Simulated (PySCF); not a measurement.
# C4H7Ga: core binding energies at several levels of theory

Aim: compute the core binding energies of C4H7Ga (`C[C@@H]1C=[C]1[GaH2]`) at several levels, and see how far they spread and what each costs.

Programs: PySCF 2.14.0, with density-fitted response routines of our own. Each step states its level of theory. These are calculated values for one molecule in the gas phase, unless marked as measured. Atoms are numbered from 0 throughout.

## (1) Starting geometry

12 atoms, charge 0, multiplicity 1; geometry from: GFN2-xTB. The atoms were then displaced at random by about 0.01 Å, so the start is not that level's minimum.

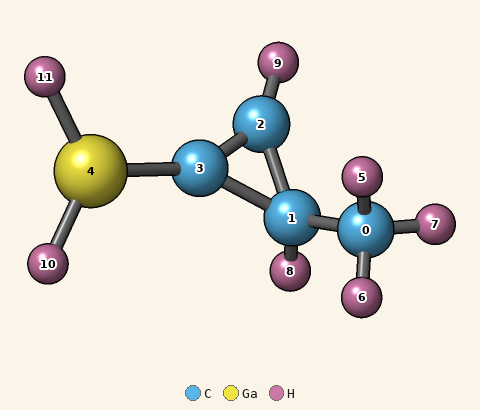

As it starts; carbon blue, gallium yellow, hydrogen pink, atoms numbered.

## (2) Optimising the geometry at PBE0-D3(BJ)/def2-SVP

What the job is given:

```
{"job": {"xc": "PBE0", "basis": "def2-SVP", "d3": "d3bj", "grid": 1, "shake": 0.01, "kind": "geom"}, "charge": 0, "multiplicity": 1}
C     -1.491000     0.761690    -0.504890
C     -0.864820    -0.518930    -0.100180
C     -0.339600    -0.687180     1.265390
C      0.639030    -0.517980     0.347600
Ga     2.474520    -0.178780    -0.164910
H     -1.008920     1.632370    -0.036550
H     -1.447100     0.912950    -1.589230
H     -2.545680     0.809570    -0.221180
H     -1.258930    -1.379940    -0.594710
H     -0.593820    -0.847250     2.300960
H      2.953970    -0.354480    -1.628760
H      3.522040     0.339680     0.917430
```

Run with:

```
OMP_NUM_THREADS=1 python probes_run.py task.json out
```

One launch serves the whole session: the jobs run in the order shown.

Output:

```text
step   0  E = -2080.58344139  max force = 0.043036
step   1  E = -2080.58806784  max force = 0.005718
step   2  E = -2080.58825223  max force = 0.003442
step   3  E = -2080.58840082  max force = 0.002980
step   4  E = -2080.58857420  max force = 0.004091
step   5  E = -2080.58869429  max force = 0.003331
step   6  E = -2080.58876556  max force = 0.002123
step   7  E = -2080.58881234  max force = 0.001645
step   8  E = -2080.58883868  max force = 0.001065
step   9  E = -2080.58885809  max force = 0.001015
step  10  E = -2080.58887153  max force = 0.000592
step  11  E = -2080.58887856  max force = 0.000569
step  12  E = -2080.58888158  max force = 0.000534
step  13  E = -2080.58888430  max force = 0.000557
step  14  E = -2080.58888854  max force = 0.000556
step  15  E = -2080.58889411  max force = 0.000786
step  16  E = -2080.58890070  max force = 0.000882
step  17  E = -2080.58890730  max force = 0.000655
step  18  E = -2080.58891062  max force = 0.000454
step  19  E = -2080.58891189  max force = 0.000251
optimisation converged
```

It took 2 min on 1 thread of Arm Neoverse V2, shared host; peak memory 0.53 GiB.

Along the way:

```csv
step,energy from step 0 (eV),largest force component (eV/Å)
0,0.0000,2.2130
1,-0.1259,0.2940
2,-0.1309,0.1770
3,-0.1350,0.1532
4,-0.1397,0.2104
5,-0.1429,0.1713
6,-0.1449,0.1092
7,-0.1462,0.0846
8,-0.1469,0.0548
9,-0.1474,0.0522
10,-0.1478,0.0304
11,-0.1480,0.0293
12,-0.1480,0.0275
13,-0.1481,0.0286
14,-0.1482,0.0286
15,-0.1484,0.0404
16,-0.1486,0.0454
17,-0.1487,0.0337
18,-0.1488,0.0233
19,-0.1489,0.0129
```

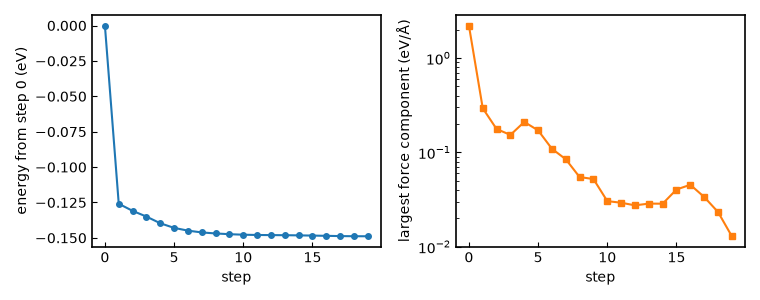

Energy and force, step by step.

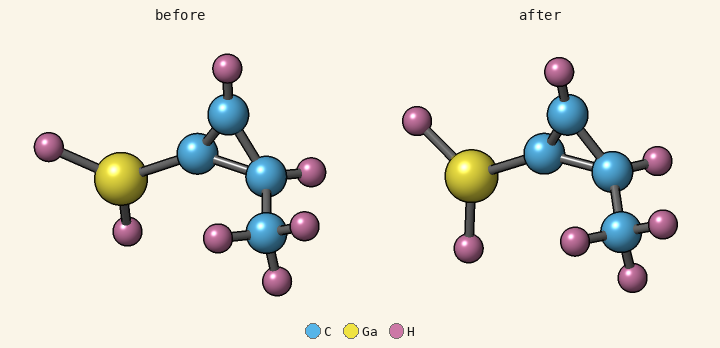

Before and after, at one scale.

Distances of close pairs at the start and the end, largest changes first:

| bond | before (Å) | after (Å) | change (Å) |
| --- | --- | --- | --- |
| C1–C3 | 1.569 | 1.528 | -0.041 |
| C2–C3 | 1.352 | 1.313 | -0.039 |
| C1–H8 | 1.068 | 1.103 | +0.035 |
| C0–C1 | 1.482 | 1.511 | +0.030 |
| Ga4–H11 | 1.593 | 1.569 | -0.024 |
| Ga4–H10 | 1.550 | 1.568 | +0.017 |
| C2–H9 | 1.078 | 1.089 | +0.011 |
| C0–H7 | 1.093 | 1.103 | +0.010 |

The next job starts from the end point, and lists it.

| at the end point | value |
| --- | --- |
| point group (found at 0.08 Å tolerance) | C1 |
| rotational constants (GHz, main isotopes) | 8.702, 1.481, 1.325 |
| dipole moment (D) | 0.62 |

## (3) Core-electron binding energies: SCAN, X2C

What the job is given:

```
{"job": {"kind": "xps"}, "charge": 0, "multiplicity": 1}
C     -1.566615     0.719057    -0.563400
C     -0.831683    -0.482800    -0.015956
C     -0.228934    -0.497092     1.335550
C      0.647979    -0.424810     0.360664
Ga     2.489810    -0.223777    -0.188065
H     -1.160772     1.653397    -0.145044
H     -1.477875     0.772587    -1.661076
H     -2.641838     0.678579    -0.321488
H     -1.203273    -1.438724    -0.421720
H     -0.415864    -0.490091     2.408664
H      2.807486     0.245220    -1.649673
H      3.621198    -0.538312     0.852277
```

Level: delta-SCF UKS SCAN, pcX-2 on the ionised atom, pcseg-1 elsewhere, spin-free X2C.

Output:

```text
ground state, core basis on atom 0 (C), 149 functions
  cycle   1  E = -2096.12011555  |g| = 4.90e-01
  cycle   2  E = -2096.00766302  |g| = 7.66e-01
  cycle   3  E = -2096.18479750  |g| = 1.01e-01
  cycle   4  E = -2096.18690377  |g| = 7.56e-02
  cycle   5  E = -2096.18827947  |g| = 2.47e-02
  cycle   6  E = -2096.18843500  |g| = 7.42e-03
  cycle   7  E = -2096.18845171  |g| = 9.28e-04
  cycle   8  E = -2096.18845066  |g| = 4.73e-04
  E(ground) = -2096.45262513 Eh
hole in C 1s of atom 0
  cycle   1  E = -2084.95693242  |g| = 1.50e+00
  cycle   2  E = -2084.28877435  |g| = 1.81e+00
  cycle   3  E = -2085.46042603  |g| = 3.61e-01
  cycle   4  E = -2085.49637467  |g| = 2.04e-01
  cycle   5  E = -2085.51760496  |g| = 5.19e-02
  cycle   6  E = -2085.51810148  |g| = 3.75e-02
  cycle   7  E = -2085.51883918  |g| = 8.28e-03
  cycle   8  E = -2085.51887925  |g| = 3.15e-03
  cycle   9  E = -2085.51888559  |g| = 1.32e-03
  cycle  10  E = -2085.51888718  |g| = 6.20e-04
  cycle  11  E = -2085.51888794  |g| = 1.83e-04
  E(ion) = -2085.78216905 Eh   <S^2> = 0.7686   hole on atom = 1.000   binding energy = 290.358 eV
ground state, core basis on atom 1 (C), 149 functions
  cycle   1  E = -2096.19069924  |g| = 5.93e-02
  cycle   2  E = -2096.19065250  |g| = 2.49e-02
  cycle   3  E = -2096.19070794  |g| = 2.02e-02
  cycle   4  E = -2096.19080624  |g| = 3.81e-03
  cycle   5  E = -2096.19081060  |g| = 6.93e-04
  cycle   6  E = -2096.19081312  |g| = 1.82e-04
  E(ground) = -2096.45509055 Eh
hole in C 1s of atom 1
  cycle   1  E = -2084.92891067  |g| = 1.52e+00
  cycle   2  E = -2083.86086610  |g| = 2.08e+00
  cycle   3  E = -2085.45032214  |g| = 3.71e-01
  cycle   4  E = -2085.50365636  |g| = 1.22e-01
  cycle   5  E = -2085.50705148  |g| = 8.27e-02
  cycle   6  E = -2085.51044821  |g| = 2.74e-02
  cycle   7  E = -2085.51083000  |g| = 1.06e-02
  cycle   8  E = -2085.51089923  |g| = 2.90e-03
  cycle   9  E = -2085.51090598  |g| = 1.37e-03
  cycle  10  E = -2085.51091003  |g| = 5.69e-04
  cycle  11  E = -2085.51091074  |g| = 3.36e-04
  E(ion) = -2085.77370347 Eh   <S^2> = 0.7737   hole on atom = 1.000   binding energy = 290.655 eV
ground state, core basis on atom 2 (C), 149 functions
  cycle   1  E = -2096.19055276  |g| = 5.85e-02
  cycle   2  E = -2096.19025722  |g| = 3.91e-02
  cycle   3  E = -2096.19002965  |g| = 4.80e-02
  cycle   4  E = -2096.19063274  |g| = 8.21e-03
  cycle   5  E = -2096.19065025  |g| = 8.24e-04
  cycle   6  E = -2096.19064935  |g| = 2.70e-04
  E(ground) = -2096.45575280 Eh
hole in C 1s of atom 2
  cycle   1  E = -2084.92504186  |g| = 1.51e+00
  cycle   2  E = -2082.71421508  |g| = 2.27e+00
  cycle   3  E = -2085.27159519  |g| = 6.05e-01
  cycle   4  E = -2085.45566770  |g| = 3.59e-01
  cycle   5  E = -2085.49182024  |g| = 2.39e-01
  cycle   6  E = -2085.51948235  |g| = 2.66e-02
  cycle   7  E = -2085.51993097  |g| = 1.30e-02
  cycle   8  E = -2085.52006784  |g| = 6.57e-03
  cycle   9  E = -2085.52012685  |g| = 4.23e-03
  cycle  10  E = -2085.52016465  |g| = 2.82e-03
  cycle  11  E = -2085.52018606  |g| = 1.98e-03
  cycle  12  E = -2085.52019485  |g| = 9.09e-04
  cycle  13  E = -2085.52019738  |g| = 3.22e-04
  E(ion) = -2085.78392633 Eh   <S^2> = 0.8320   hole on atom = 1.000   binding energy = 290.395 eV
ground state, core basis on atom 3 (C), 149 functions
  cycle   1  E = -2096.19176242  |g| = 6.29e-02
  cycle   2  E = -2096.19066444  |g| = 7.03e-02
  cycle   3  E = -2096.19140067  |g| = 4.59e-02
  cycle   4  E = -2096.19197933  |g| = 3.76e-03
  cycle   5  E = -2096.19198710  |g| = 8.86e-04
  cycle   6  E = -2096.19198672  |g| = 2.12e-04
  E(ground) = -2096.45669802 Eh
hole in C 1s of atom 3
  cycle   1  E = -2084.94237110  |g| = 1.52e+00
  cycle   2  E = -2083.65664171  |g| = 2.15e+00
  cycle   3  E = -2085.39033263  |g| = 5.60e-01
  cycle   4  E = -2085.47533661  |g| = 3.52e-01
  cycle   5  E = -2085.53608784  |g| = 8.57e-02
  cycle   6  E = -2085.53993061  |g| = 2.27e-02
  cycle   7  E = -2085.54019305  |g| = 1.27e-02
  cycle   8  E = -2085.54032852  |g| = 4.81e-03
  cycle   9  E = -2085.54037486  |g| = 4.07e-03
  cycle  10  E = -2085.54041054  |g| = 2.67e-03
  cycle  11  E = -2085.54043072  |g| = 1.18e-03
  cycle  12  E = -2085.54043596  |g| = 5.07e-04
  cycle  13  E = -2085.54043572  |g| = 2.45e-04
  E(ion) = -2085.80422657 Eh   <S^2> = 0.8242   hole on atom = 1.000   binding energy = 289.869 eV
```

Run time: 29 s. Hardware: 1 thread of Arm Neoverse V2, shared host; peak memory 0.5 GiB.

The holes in one table. −ε is the ground-state orbital energy:

```csv
hole,stands for,environment,ΔSCF (eV),−ε (eV),⟨S²⟩
C1s on C0,C0,methyl carbon,290.36,273.3,0.769
C1s on C1,C1,three-membered-ring carbon,290.66,274.1,0.774
C1s on C2,C2,alkene CH,290.40,274.2,0.832
C1s on C3,C3,fully substituted alkene carbon,289.87,273.8,0.824
```

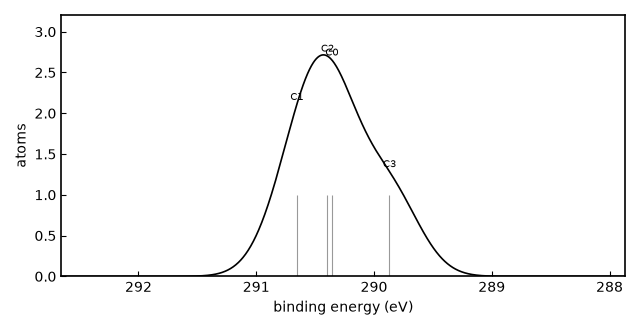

The C1s photoelectron lines, weighted by the number of atoms. Lines are broadened to a width of 0.60 eV (Gaussian).

## (4) X-ray photoelectron lines: B3LYP, X2C

Same as in step 3 but for these lines:

```diff
@@ -1,2 +1,2 @@
-{"job": {"kind": "xps"}, "charge": 0, "multiplicity": 1}
+{"job": {"kind": "xps", "xc": "B3LYP"}, "charge": 0, "multiplicity": 1}
 C     -1.566615     0.719057    -0.563400
```

Method: delta-SCF UKS B3LYP, pcX-2 on the ionised atom, pcseg-1 elsewhere, spin-free X2C.

Output:

```text
ground state, core basis on atom 0 (C), 149 functions
  cycle   1  E = -2096.36269269  |g| = 4.14e-01
  cycle   2  E = -2096.32710716  |g| = 5.43e-01
  cycle   3  E = -2096.41113477  |g| = 5.44e-02
  cycle   4  E = -2096.41182991  |g| = 2.55e-02
  cycle   5  E = -2096.41196841  |g| = 8.96e-03
  cycle   6  E = -2096.41198481  |g| = 4.13e-03
  cycle   7  E = -2096.41198987  |g| = 4.94e-04
  E(ground) = -2096.41526011 Eh
hole in C 1s of atom 0
  cycle   1  E = -2085.18424478  |g| = 1.51e+00
  cycle   2  E = -2084.67868549  |g| = 1.72e+00
  cycle   3  E = -2085.70076784  |g| = 2.90e-01
  cycle   4  E = -2085.72712373  |g| = 1.43e-01
  cycle   5  E = -2085.73736255  |g| = 2.78e-02
  cycle   6  E = -2085.73759680  |g| = 1.69e-02
  cycle   7  E = -2085.73774342  |g| = 2.78e-03
  cycle   8  E = -2085.73774900  |g| = 1.43e-03
  cycle   9  E = -2085.73774973  |g| = 5.42e-04
  cycle  10  E = -2085.73775094  |g| = 1.57e-04
  E(ion) = -2085.74106190 Eh   <S^2> = 0.7600   hole on atom = 1.000   binding energy = 290.460 eV
ground state, core basis on atom 1 (C), 149 functions
  cycle   1  E = -2096.41335298  |g| = 4.30e-02
  cycle   2  E = -2096.41330471  |g| = 2.08e-02
  cycle   3  E = -2096.41333199  |g| = 1.78e-02
  cycle   4  E = -2096.41340891  |g| = 2.65e-03
  cycle   5  E = -2096.41341038  |g| = 4.20e-04
  E(ground) = -2096.41683955 Eh
hole in C 1s of atom 1
  cycle   1  E = -2085.15574451  |g| = 1.52e+00
  cycle   2  E = -2084.32894334  |g| = 1.97e+00
  cycle   3  E = -2085.68960846  |g| = 3.02e-01
  cycle   4  E = -2085.72506615  |g| = 8.80e-02
  cycle   5  E = -2085.72827251  |g| = 3.45e-02
  cycle   6  E = -2085.72887935  |g| = 1.04e-02
  cycle   7  E = -2085.72893125  |g| = 4.21e-03
  cycle   8  E = -2085.72894238  |g| = 1.14e-03
  cycle   9  E = -2085.72894184  |g| = 4.73e-04
  E(ion) = -2085.73231815 Eh   <S^2> = 0.7616   hole on atom = 1.000   binding energy = 290.741 eV
ground state, core basis on atom 2 (C), 149 functions
  cycle   1  E = -2096.41393740  |g| = 4.42e-02
  cycle   2  E = -2096.41379288  |g| = 2.98e-02
  cycle   3  E = -2096.41383858  |g| = 2.64e-02
  cycle   4  E = -2096.41400645  |g| = 5.57e-03
  cycle   5  E = -2096.41401525  |g| = 2.66e-04
  E(ground) = -2096.41755224 Eh
hole in C 1s of atom 2
  cycle   1  E = -2085.15299095  |g| = 1.52e+00
  cycle   2  E = -2083.36984338  |g| = 2.21e+00
  cycle   3  E = -2085.59485141  |g| = 4.65e-01
  cycle   4  E = -2085.69405800  |g| = 2.94e-01
  cycle   5  E = -2085.72693226  |g| = 1.52e-01
  cycle   6  E = -2085.73744496  |g| = 1.46e-02
  cycle   7  E = -2085.73759854  |g| = 7.54e-03
  cycle   8  E = -2085.73765205  |g| = 3.05e-03
  cycle   9  E = -2085.73767000  |g| = 1.77e-03
  cycle  10  E = -2085.73768039  |g| = 1.01e-03
  cycle  11  E = -2085.73768357  |g| = 4.75e-04
  E(ion) = -2085.74115999 Eh   <S^2> = 0.7814   hole on atom = 1.000   binding energy = 290.519 eV
ground state, core basis on atom 3 (C), 149 functions
  cycle   1  E = -2096.41477422  |g| = 4.45e-02
  cycle   2  E = -2096.41449547  |g| = 3.85e-02
  cycle   3  E = -2096.41466873  |g| = 2.82e-02
  cycle   4  E = -2096.41486632  |g| = 3.43e-03
  cycle   5  E = -2096.41487151  |g| = 2.16e-04
  E(ground) = -2096.41827136 Eh
hole in C 1s of atom 3
  cycle   1  E = -2085.16981745  |g| = 1.53e+00
  cycle   2  E = -2084.09095879  |g| = 2.09e+00
  cycle   3  E = -2085.66040927  |g| = 4.63e-01
  cycle   4  E = -2085.72360926  |g| = 2.65e-01
  cycle   5  E = -2085.75734718  |g| = 4.80e-02
  cycle   6  E = -2085.75855409  |g| = 1.13e-02
  cycle   7  E = -2085.75864135  |g| = 5.12e-03
  cycle   8  E = -2085.75868558  |g| = 2.37e-03
  cycle   9  E = -2085.75870583  |g| = 1.70e-03
  cycle  10  E = -2085.75871205  |g| = 7.67e-04
  cycle  11  E = -2085.75871148  |g| = 2.05e-04
  E(ion) = -2085.76215462 Eh   <S^2> = 0.7806   hole on atom = 1.000   binding energy = 289.968 eV
```

Wall time 37 s (1 thread of Arm Neoverse V2, shared host); peak memory 0.59 GiB.

The holes in one table. −ε is the ground-state orbital energy:

```csv
hole,stands for,environment,ΔSCF (eV),−ε (eV),⟨S²⟩
C1s on C0,C0,methyl carbon,290.46,276.6,0.760
C1s on C1,C1,three-membered-ring carbon,290.74,277.4,0.762
C1s on C2,C2,alkene CH,290.52,277.5,0.781
C1s on C3,C3,fully substituted alkene carbon,289.97,277.1,0.781
```

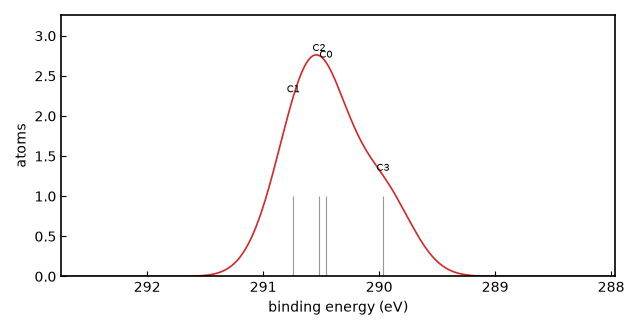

The C1s photoelectron lines, weighted by the number of atoms. Lines are broadened to a width of 0.60 eV (Gaussian).

## (5) Core-electron binding energies: PBE0, X2C

Same as in step 4 but for these lines:

```diff
@@ -1,2 +1,2 @@
-{"job": {"kind": "xps", "xc": "B3LYP"}, "charge": 0, "multiplicity": 1}
+{"job": {"kind": "xps", "xc": "PBE0"}, "charge": 0, "multiplicity": 1}
 C     -1.566615     0.719057    -0.563400
```

Level: delta-SCF UKS PBE0, pcX-2 on the ionised atom, pcseg-1 elsewhere, spin-free X2C.

Output:

```text
ground state, core basis on atom 0 (C), 149 functions
  cycle   1  E = -2095.86179041  |g| = 3.63e-01
  cycle   2  E = -2095.84900162  |g| = 4.25e-01
  cycle   3  E = -2095.89944923  |g| = 4.75e-02
  cycle   4  E = -2095.89986592  |g| = 2.78e-02
  cycle   5  E = -2095.90003549  |g| = 1.03e-02
  cycle   6  E = -2095.90006190  |g| = 2.38e-03
  cycle   7  E = -2095.90006325  |g| = 3.96e-04
  E(ground) = -2095.90326913 Eh
hole in C 1s of atom 0
  cycle   1  E = -2084.69461581  |g| = 1.51e+00
  cycle   2  E = -2084.33260537  |g| = 1.60e+00
  cycle   3  E = -2085.21412814  |g| = 2.74e-01
  cycle   4  E = -2085.23955241  |g| = 1.20e-01
  cycle   5  E = -2085.24679815  |g| = 2.34e-02
  cycle   6  E = -2085.24699002  |g| = 1.30e-02
  cycle   7  E = -2085.24707625  |g| = 2.80e-03
  cycle   8  E = -2085.24708109  |g| = 1.43e-03
  cycle   9  E = -2085.24708384  |g| = 5.56e-04
  cycle  10  E = -2085.24708461  |g| = 1.43e-04
  E(ion) = -2085.25033786 Eh   <S^2> = 0.7630   hole on atom = 1.000   binding energy = 289.881 eV
ground state, core basis on atom 1 (C), 149 functions
  cycle   1  E = -2095.90252205  |g| = 5.91e-02
  cycle   2  E = -2095.90250134  |g| = 1.80e-02
  cycle   3  E = -2095.90249800  |g| = 1.82e-02
  cycle   4  E = -2095.90258087  |g| = 1.72e-03
  cycle   5  E = -2095.90258270  |g| = 4.02e-04
  E(ground) = -2095.90591220 Eh
hole in C 1s of atom 1
  cycle   1  E = -2084.66485822  |g| = 1.52e+00
  cycle   2  E = -2084.01438675  |g| = 1.84e+00
  cycle   3  E = -2085.19837252  |g| = 2.95e-01
  cycle   4  E = -2085.23300970  |g| = 7.81e-02
  cycle   5  E = -2085.23569046  |g| = 2.69e-02
  cycle   6  E = -2085.23609121  |g| = 5.18e-03
  cycle   7  E = -2085.23610135  |g| = 3.95e-03
  cycle   8  E = -2085.23611113  |g| = 1.54e-03
  cycle   9  E = -2085.23611457  |g| = 4.98e-04
  E(ion) = -2085.23940435 Eh   <S^2> = 0.7655   hole on atom = 1.000   binding energy = 290.250 eV
ground state, core basis on atom 2 (C), 149 functions
  cycle   1  E = -2095.90246760  |g| = 6.01e-02
  cycle   2  E = -2095.90236871  |g| = 2.71e-02
  cycle   3  E = -2095.90233614  |g| = 2.93e-02
  cycle   4  E = -2095.90254357  |g| = 5.19e-03
  cycle   5  E = -2095.90254962  |g| = 1.91e-04
  E(ground) = -2095.90599011 Eh
hole in C 1s of atom 2
  cycle   1  E = -2084.66150668  |g| = 1.52e+00
  cycle   2  E = -2083.38174666  |g| = 2.04e+00
  cycle   3  E = -2085.15463607  |g| = 3.80e-01
  cycle   4  E = -2085.23074741  |g| = 1.61e-01
  cycle   5  E = -2085.23989255  |g| = 1.06e-01
  cycle   6  E = -2085.24520597  |g| = 1.10e-02
  cycle   7  E = -2085.24535956  |g| = 6.77e-03
  cycle   8  E = -2085.24544444  |g| = 3.76e-03
  cycle   9  E = -2085.24549939  |g| = 2.35e-03
  cycle  10  E = -2085.24552144  |g| = 7.42e-04
  cycle  11  E = -2085.24552280  |g| = 1.91e-04
  E(ion) = -2085.24890321 Eh   <S^2> = 0.7981   hole on atom = 1.000   binding energy = 289.994 eV
ground state, core basis on atom 3 (C), 149 functions
  cycle   1  E = -2095.90387854  |g| = 6.09e-02
  cycle   2  E = -2095.90357486  |g| = 4.08e-02
  cycle   3  E = -2095.90361981  |g| = 3.86e-02
  cycle   4  E = -2095.90399809  |g| = 1.01e-03
  cycle   5  E = -2095.90399725  |g| = 1.79e-04
  E(ground) = -2095.90730259 Eh
hole in C 1s of atom 3
  cycle   1  E = -2084.67677891  |g| = 1.53e+00
  cycle   2  E = -2083.78842072  |g| = 1.97e+00
  cycle   3  E = -2085.17457063  |g| = 4.45e-01
  cycle   4  E = -2085.23950192  |g| = 2.29e-01
  cycle   5  E = -2085.26458809  |g| = 4.12e-02
  cycle   6  E = -2085.26552415  |g| = 1.04e-02
  cycle   7  E = -2085.26562965  |g| = 5.67e-03
  cycle   8  E = -2085.26570769  |g| = 3.10e-03
  cycle   9  E = -2085.26575387  |g| = 2.10e-03
  cycle  10  E = -2085.26576338  |g| = 8.91e-04
  cycle  11  E = -2085.26576494  |g| = 2.40e-04
  E(ion) = -2085.26909435 Eh   <S^2> = 0.7959   hole on atom = 1.000   binding energy = 289.480 eV
```

Wall time 33 s (1 thread of Arm Neoverse V2, shared host); peak memory 0.59 GiB.

Binding energies by hole, beside the orbital energy of the ground state; the difference holds orbital relaxation and, for a density functional, its self-interaction error:

| hole | stands for | environment | ΔSCF (eV) | −ε (eV) | ⟨S²⟩ |
| --- | --- | --- | --- | --- | --- |
| C1s on C0 | C0 | methyl carbon | 289.88 | 277.9 | 0.763 |
| C1s on C1 | C1 | three-membered-ring carbon | 290.25 | 278.8 | 0.765 |
| C1s on C2 | C2 | alkene CH | 289.99 | 278.9 | 0.798 |
| C1s on C3 | C3 | fully substituted alkene carbon | 289.48 | 278.5 | 0.796 |

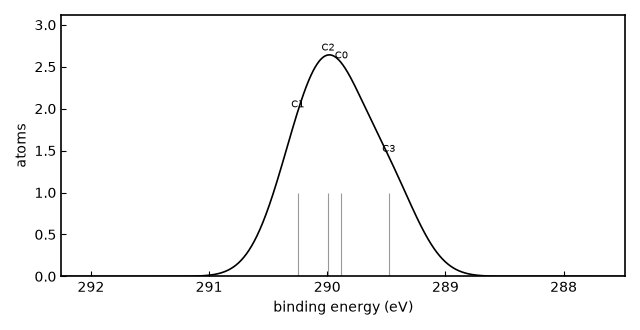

The C1s photoelectron lines, weighted by the number of atoms. Lines are broadened to a width of 0.60 eV (Gaussian).

[end of part 1 of 3]
